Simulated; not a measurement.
C$_{4}$H$_{12}$Ge: geometry relaxation

C$_{4}$H$_{12}$Ge, SMILES CC(C)C[GeH3], computed with wB97X-V/def2-SVP, RKS.

The geometry comes from this level: PBE0-D4/def2-TZVP. Figures and captions count atoms from 1; the log counts them from 0 in places.

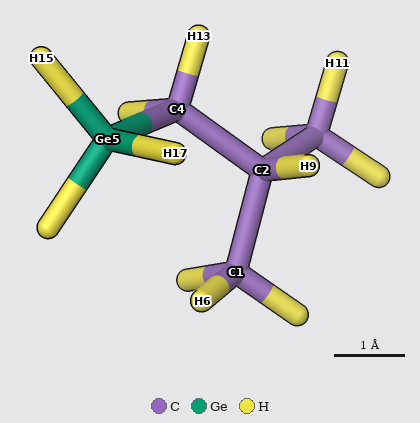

Fig. 1: The structure as given in the input (stick view, seen at a tilt; atoms are numbered from 1 in the order of the input). Sticks mark near contacts. Bond lengths as drawn: C–C 1.52 to 1.53 Å, C–Ge 1.96 Å, C–H 1.09 to 1.10 Å and Ge–H 1.54 Å.

**Input file**
```yaml
crystal:
  periodic: [false, false, false]
  atoms:
    - {symbol: C, position_ang: [-1.065300, 0.017030, 1.152400]}
    - {symbol: C, position_ang: [0.340480, -0.122320, 0.586260]}
    - {symbol: C, position_ang: [1.025400, -1.359130, 1.152850]}
    - {symbol: C, position_ang: [0.339950, -0.164700, -0.940670]}
    - {symbol: Ge, position_ang: [-0.357840, 1.442150, -1.825170]}
    - {symbol: H, position_ang: [-1.552680, 0.937300, 0.820530]}
    - {symbol: H, position_ang: [-1.049160, 0.026690, 2.244940]}
    - {symbol: H, position_ang: [-1.693240, -0.822160, 0.835830]}
    - {symbol: H, position_ang: [0.919680, 0.755880, 0.900570]}
    - {symbol: H, position_ang: [0.479460, -2.264940, 0.870230]}
    - {symbol: H, position_ang: [2.047150, -1.455690, 0.777150]}
    - {symbol: H, position_ang: [1.069230, -1.323890, 2.244770]}
    - {symbol: H, position_ang: [1.359330, -0.310640, -1.311300]}
    - {symbol: H, position_ang: [-0.243350, -1.023440, -1.291830]}
    - {symbol: H, position_ang: [0.040890, 1.437230, -3.312590]}
    - {symbol: H, position_ang: [-1.892890, 1.528870, -1.742710]}
    - {symbol: H, position_ang: [0.232900, 2.701760, -1.161270]}
basis:
  gaussian:
    orbitals: def2-SVP
hamiltonian:
  xc: {name: wB97X-V}
relax: {}
```

Launch command:
```bash
dft run run.yaml --threads 8 --pin off --max-ram 17400MiB --events-out events.jsonl --progress --plain --runs-dir runs
```

**Log**
```
The last accepted step is kept in runs//last_step.txt (removed where the run ends without a failure and the disk answers)
Functional definition: wB97X-V
  name "wB97X-V"
  parameter omega = 0.3/bohr
  parameter cx = 0.167
  parameter cx1 = 0.603
  parameter cx2 = 1.194
  parameter css0 = 0.556
  parameter css1 = -0.257
  parameter cos0 = 1.219
  parameter cos1 = -1.850
  parameter b = 6.0
  parameter c = 0.01
  exchange = spin_sum(e_x_unif_sr(omega)*poly(b97_u_x, 1 - cx, cx1, cx2)) + cx*exact_x_sr(omega) + exact_x_lr(omega)
  correlation = spin_sum(e_c_pw_same_spin*poly(b97_u_same, css0, css1))
      + integral(e_c_pw_opposite_spin*poly(b97_u_opposite, cos0, cos1)) + vv10(b, c)
1670 factors; integrals over basis functions are off by at most 3.5e-4 eV
518 factors; integrals over basis functions are off by at most 3.9e-7 eV
mean field evaluation 1: about -60841.7450 eV, gradient 4.1e1 eV
mean field evaluation 2: about -60843.5987 eV, gradient 3.2e1 eV
mean field evaluation 4: about -60845.7453 eV, gradient 1.4e0 eV
mean field evaluation 8: about -60845.7731 eV, gradient 2.2e-2 eV
mean field -60845.77310753 eV, -2236.0409189553 hartree, gradient 1.7e-5 eV, S^2 0.000000; 0 other end points of the search recorded, 0 dependent functions left out
the calculation of the forces begins
reference -60845.77310546 eV, -2236.0409188794 hartree; 34, 34 occupied and 114, 114 virtual orbitals, 1670 factors
relax step   1: F+E_penalty+E_count = -60845.77310753 eV  Δ(F+E_penalty+E_count) = +0.000e0 eV  max|allowed force component| = 3.666e-1 eV/Å  Δτ_max = 0.0000 Å  (25 SCF iters, accepted)
these checks for a lower state are left out or cut short: starts, cluster_reference, orbital_swaps, neighbouring_geometries, increment
1670 factors; integrals over basis functions are off by at most 3.6e-4 eV
518 factors; integrals over basis functions are off by at most 3.9e-7 eV
mean field evaluation 16: about -60845.7663 eV, gradient 1.1e0 eV
mean field -60845.79312189 eV, -2236.0416544696 hartree, gradient 4.3e-5 eV, S^2 0.000000; 0 other end points of the search recorded, 0 dependent functions left out
the calculation of the forces begins
reference -60845.79311982 eV, -2236.0416543934 hartree; 34, 34 occupied and 114, 114 virtual orbitals, 1670 factors
relax step   2: F+E_penalty+E_count = -60845.79312189 eV  Δ(F+E_penalty+E_count) = -2.001e-2 eV  max|allowed force component| = 9.015e-2 eV/Å  Δτ_max = 0.0187 Å  (27 SCF iters, accepted)
these checks for a lower state are left out or cut short: starts, cluster_reference, orbital_swaps, neighbouring_geometries, increment
1670 factors; integrals over basis functions are off by at most 3.7e-4 eV
518 factors; integrals over basis functions are off by at most 3.9e-7 eV
mean field -60845.79468615 eV, -2236.0417119551 hartree, gradient 1.2e-5 eV, S^2 0.000000; 0 other end points of the search recorded, 0 dependent functions left out
the calculation of the forces begins
reference -60845.79468408 eV, -2236.0417118789 hartree; 34, 34 occupied and 114, 114 virtual orbitals, 1670 factors
relax step   3: F+E_penalty+E_count = -60845.79468615 eV  Δ(F+E_penalty+E_count) = -1.564e-3 eV  max|allowed force component| = 2.498e-2 eV/Å  Δτ_max = 0.0063 Å  (24 SCF iters, accepted)
these checks for a lower state are left out or cut short: starts, cluster_reference, orbital_swaps, neighbouring_geometries, increment
1670 factors; integrals over basis functions are off by at most 3.7e-4 eV
518 factors; integrals over basis functions are off by at most 3.9e-7 eV
mean field evaluation 32: about -60845.7948 eV, gradient 9.4e-6 eV
mean field -60845.79478375 eV, -2236.0417155417 hartree, gradient 9.4e-6 eV, S^2 0.000000; 0 other end points of the search recorded, 0 dependent functions left out
the calculation of the forces begins
reference -60845.79478167 eV, -2236.0417154655 hartree; 34, 34 occupied and 114, 114 virtual orbitals, 1670 factors
relax step   4: F+E_penalty+E_count = -60845.79478375 eV  Δ(F+E_penalty+E_count) = -9.760e-5 eV  max|allowed force component| = 8.468e-3 eV/Å  Δτ_max = 0.0052 Å  (24 SCF iters, accepted)
```

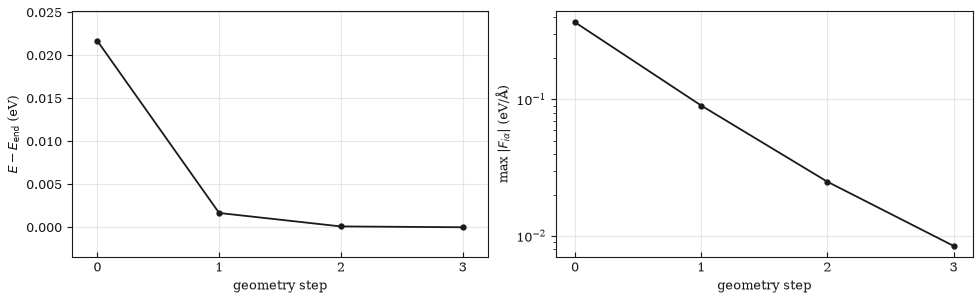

Fig. 2: Progress of the relaxation, step by step (the first geometry is step 0 here and step 1 in the log).

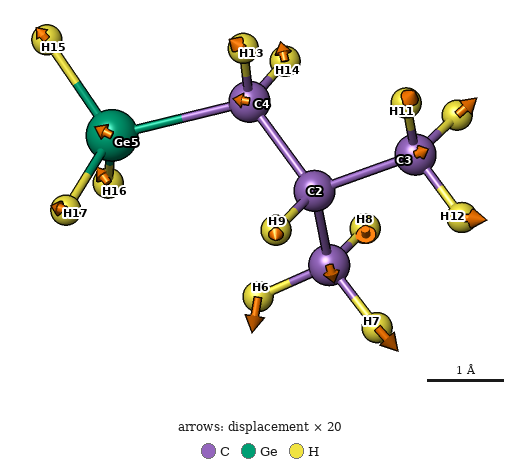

Fig. 3: The starting structure with the displacements as orange arrows, magnified 20 times (ball-and-stick view, seen at a tilt). The two geometries are laid on each other by the best rigid fit. The energy falls by 0.022 eV in 3 geometry steps. The largest force component goes from 0.37 to 0.0085 eV/Å. H6 moves most after the best rigid fit: 0.025 Å. Largest moves by element: H 0.025 Å, Ge 0.014 Å, C 0.014 Å. Among the contacts that change: C2–C4 1.528 → 1.539 Å, C1–C2 1.522 → 1.532 Å, C1–H6 1.093 → 1.103 Å, C1–H8 1.095 → 1.105 Å. (Atoms are counted from 1 in the order of the input.)

```
1670 factors; integrals over basis functions are off by at most 3.7e-4 eV
518 factors; integrals over basis functions are off by at most 3.9e-7 eV
mean field -60845.79478375 eV, -2236.0417155417 hartree, gradient 9.4e-6 eV, S^2 0.000000; 1 other end points of the search recorded, 0 dependent functions left out
the calculation of the forces begins
reference -60845.79478167 eV, -2236.0417154655 hartree; 34, 34 occupied and 114, 114 virtual orbitals, 1670 factors
Total energy: -60845.79478167 eV, -2236.0417154655 hartree
Atom 0 at    -1.073536     0.020193     1.162946 Å, force    -0.003304     0.001392     0.000625 eV/Å
Atom 1 at     0.340262    -0.122455     0.589120 Å, force    -0.001998     0.007100     0.002667 eV/Å
Atom 2 at     1.031218    -1.367762     1.156409 Å, force     0.001090    -0.002285    -0.004795 eV/Å
Atom 3 at     0.338534    -0.156905    -0.949756 Å, force     0.004740    -0.007146    -0.004832 eV/Å
Atom 4 at    -0.359292     1.448009    -1.837826 Å, force    -0.000674    -0.000506     0.008468 eV/Å
Atom 5 at    -1.562002     0.954163     0.836773 Å, force     0.002526    -0.002527     0.000651 eV/Å
Atom 6 at    -1.055420     0.023697     2.265687 Å, force     0.000488    -0.000189    -0.003547 eV/Å
Atom 7 at    -1.712735    -0.821433     0.839937 Å, force     0.002516     0.002905     0.000839 eV/Å
Atom 8 at     0.925577     0.762060     0.908456 Å, force    -0.001658    -0.002636    -0.001517 eV/Å
Atom 9 at     0.482828    -2.282778     0.868884 Å, force     0.001191     0.002910     0.000716 eV/Å
Atom 10 at     2.062903    -1.462134     0.777673 Å, force    -0.003177    -0.000312     0.000973 eV/Å
Atom 11 at     1.076042    -1.335239     2.258390 Å, force    -0.001061     0.001379    -0.004592 eV/Å
Atom 12 at     1.369116    -0.304301    -1.319745 Å, force    -0.002106    -0.001095     0.001926 eV/Å
Atom 13 at    -0.242192    -1.029107    -1.305031 Å, force     0.002077     0.001405     0.001755 eV/Å
Atom 14 at     0.044739     1.438769    -3.323401 Å, force     0.001468    -0.001878     0.002218 eV/Å
Atom 15 at    -1.894543     1.527905    -1.757205 Å, force    -0.001062    -0.000855    -0.000659 eV/Å
Atom 16 at     0.228510     2.707317    -1.171321 Å, force    -0.001055     0.002339    -0.000897 eV/Å
Dipole moment:     0.057138    -0.124699     0.092387 e Å
```

**Trajectory as extended XYZ (Å, eV, eV/Å), 4 frames, from step=1 to step=4**
```
17
Properties=species:S:1:pos:R:3:forces:R:3 step=1 energy=-60845.77311
C    -1.0653    0.0170    1.1524    0.0619   0.0105  -0.0146
C     0.3405   -0.1223    0.5863   -0.0199  -0.0892  -0.0085
C     1.0254   -1.3591    1.1528   -0.0176   0.0669  -0.0036
C     0.3399   -0.1647   -0.9407   -0.1577   0.3666  -0.1197
Ge   -0.3578    1.4422   -1.8252   -0.0029   0.0315  -0.0393
H    -1.5527    0.9373    0.8205   -0.1660   0.2996  -0.0902
H    -1.0492    0.0267    2.2449   -0.0082   0.0103   0.3510
H    -1.6932   -0.8222    0.8358   -0.2054  -0.2655  -0.0972
H     0.9197    0.7559    0.9006    0.1731   0.2604   0.0964
H     0.4795   -2.2649    0.8702   -0.1673  -0.2896  -0.0873
H     2.0471   -1.4557    0.7772    0.3290  -0.0373  -0.1124
H     1.0692   -1.3239    2.2448    0.0222   0.0019   0.3446
H     1.3593   -0.3106   -1.3113    0.3217  -0.0587  -0.1199
H    -0.2434   -1.0234   -1.2918   -0.1688  -0.2888  -0.1119
H     0.0409    1.4372   -3.3126    0.0026  -0.0058   0.0042
H    -1.8929    1.5289   -1.7427    0.0020  -0.0090   0.0025
H     0.2329    2.7018   -1.1613    0.0013  -0.0038   0.0059
17
Properties=species:S:1:pos:R:3:forces:R:3 step=2 energy=-60845.79312
C    -1.0717    0.0183    1.1612   -0.0061  -0.0091  -0.0091
C     0.3389   -0.1239    0.5878    0.0176   0.0234   0.0218
C     1.0302   -1.3650    1.1560   -0.0094  -0.0046  -0.0113
C     0.3379   -0.1583   -0.9473   -0.0489   0.0880  -0.0630
Ge   -0.3575    1.4477   -1.8367   -0.0057   0.0006   0.0221
H    -1.5616    0.9476    0.8333   -0.0366   0.0779  -0.0262
H    -1.0536    0.0245    2.2612    0.0034   0.0010   0.0887
H    -1.7074   -0.8236    0.8413   -0.0557  -0.0664  -0.0231
H     0.9220    0.7591    0.9060    0.0483   0.0736   0.0251
H     0.4831   -2.2782    0.8708   -0.0405  -0.0776  -0.0214
H     2.0593   -1.4598    0.7782    0.0820  -0.0062  -0.0309
H     1.0751   -1.3312    2.2554    0.0026   0.0058   0.0843
H     1.3650   -0.3048   -1.3187    0.0901  -0.0248  -0.0227
H    -0.2444   -1.0258   -1.3027   -0.0414  -0.0810  -0.0316
H     0.0443    1.4390   -3.3231    0.0029  -0.0044   0.0072
H    -1.8926    1.5292   -1.7535    0.0004   0.0022  -0.0039
H     0.2330    2.7054   -1.1691   -0.0029   0.0017  -0.0059
17
Properties=species:S:1:pos:R:3:forces:R:3 step=3 energy=-60845.79469
C    -1.0738    0.0204    1.1612   -0.0063   0.0027   0.0077
C     0.3403   -0.1216    0.5883    0.0015  -0.0250   0.0023
C     1.0313   -1.3669    1.1553    0.0040  -0.0028   0.0155
C     0.3390   -0.1591   -0.9500   -0.0053   0.0212  -0.0051
Ge   -0.3599    1.4480   -1.8338    0.0093  -0.0096  -0.0178
H    -1.5629    0.9536    0.8337    0.0023  -0.0029   0.0025
H    -1.0559    0.0254    2.2640   -0.0006   0.0007  -0.0037
H    -1.7126   -0.8221    0.8394    0.0072   0.0052  -0.0002
H     0.9255    0.7633    0.9071   -0.0041  -0.0068  -0.0035
H     0.4831   -2.2824    0.8685    0.0006   0.0089  -0.0003
H     2.0630   -1.4614    0.7766   -0.0041   0.0010   0.0010
H     1.0762   -1.3336    2.2572    0.0017  -0.0034  -0.0020
H     1.3697   -0.3072   -1.3194   -0.0068   0.0067  -0.0021
H    -0.2421   -1.0312   -1.3050    0.0012   0.0073   0.0058
H     0.0453    1.4363   -3.3188   -0.0024   0.0060  -0.0073
H    -1.8952    1.5300   -1.7543    0.0026  -0.0046   0.0024
H     0.2290    2.7083   -1.1699   -0.0009  -0.0046   0.0047
17
Properties=species:S:1:pos:R:3:forces:R:3 step=4 energy=-60845.79478
C    -1.0735    0.0202    1.1629   -0.0033   0.0014   0.0006
C     0.3403   -0.1225    0.5891   -0.0020   0.0071   0.0027
C     1.0312   -1.3678    1.1564    0.0011  -0.0023  -0.0048
C     0.3385   -0.1569   -0.9498    0.0047  -0.0071  -0.0048
Ge   -0.3593    1.4480   -1.8378   -0.0007  -0.0005   0.0085
H    -1.5620    0.9542    0.8368    0.0025  -0.0025   0.0007
H    -1.0554    0.0237    2.2657    0.0005  -0.0002  -0.0035
H    -1.7127   -0.8214    0.8399    0.0025   0.0029   0.0008
H     0.9256    0.7621    0.9085   -0.0017  -0.0026  -0.0015
H     0.4828   -2.2828    0.8689    0.0012   0.0029   0.0007
H     2.0629   -1.4621    0.7777   -0.0032  -0.0003   0.0010
H     1.0760   -1.3352    2.2584   -0.0011   0.0014  -0.0046
H     1.3691   -0.3043   -1.3197   -0.0021  -0.0011   0.0019
H    -0.2422   -1.0291   -1.3050    0.0021   0.0014   0.0018
H     0.0447    1.4388   -3.3234    0.0015  -0.0019   0.0022
H    -1.8945    1.5279   -1.7572   -0.0011  -0.0009  -0.0007
H     0.2285    2.7073   -1.1713   -0.0011   0.0023  -0.0009
```

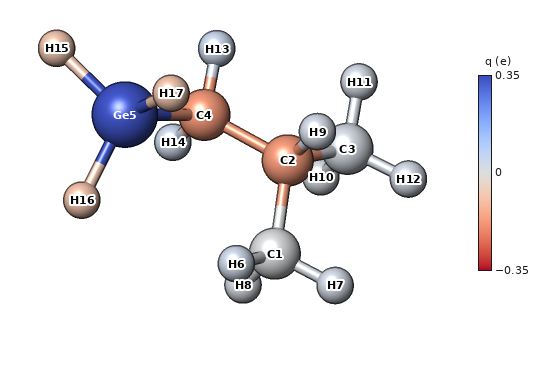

Fig. 4: Mulliken charges, as the colour of each atom (ball-and-stick view, seen at a tilt; atoms are numbered from 1 in the order of the input; Mulliken charges depend strongly on the basis). By element: C −0.18 to +0.02, Ge +0.33 and H −0.08 to +0.04 e.

**Summary**

| quantity | value |
| --- | --- |
| outcome | converged |
| total energy | −2236.041715 hartree |
| basis functions | 148 |
| largest force | 0.010 eV/Å |
| SCF solution under orbital rotations | stable |
| dipole moment | 0.79 D |
| hardware | 8 threads of Arm Neoverse V1, 24 GiB of memory available, shared host |
| wall time | 22 s (CPU time 2.7 min) |
| peak memory | 0.69 GiB |
